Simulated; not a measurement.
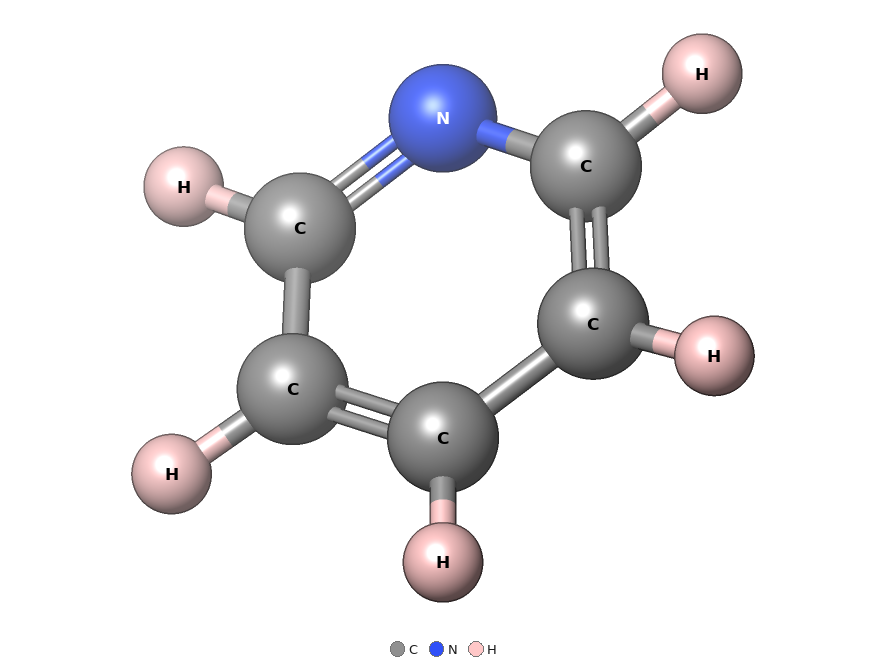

Orthographic view. Distant atoms are faded towards the background colour. The computed structure is the end point of a PBE-D4/def2-SVP optimisation. No frequency run is at hand to confirm it as a minimum.

### Give the standard InChI.

InChI=1S/C5H5N/c1-2-4-6-5-3-1/h1-5H

Time and hardware: the calculation behind this (11 atoms in its input) needed 11 s (wall time) on 4 threads of Arm Neoverse N1. The host was shared, and the program was a development build.
